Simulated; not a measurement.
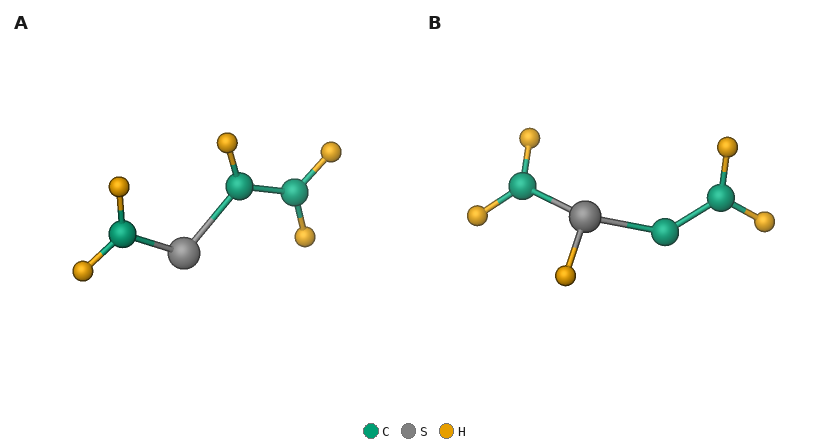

2 stationary structures of one formula. The species has charge +1 and is a spin singlet. Geometries: PBE0-D4/def2-TZVP. Electronic energies: RHF-CCSD(T) (frozen core)/def2-TZVPP, without zero-point energy. No frequency run is at hand to confirm each as a minimum. Each is one conformer, not always the lowest.

> Rank them by energy, lowest first.

A is lowest; B lies 81.5 kcal/mol above it.

Run times: of two timed runs behind this (CCSD(T)/def2-TZVPP), the shorter needed 44 s of wall time and the longer 50 s, on 2 threads of Intel Xeon Platinum 8375C. Shared hosts; development build.
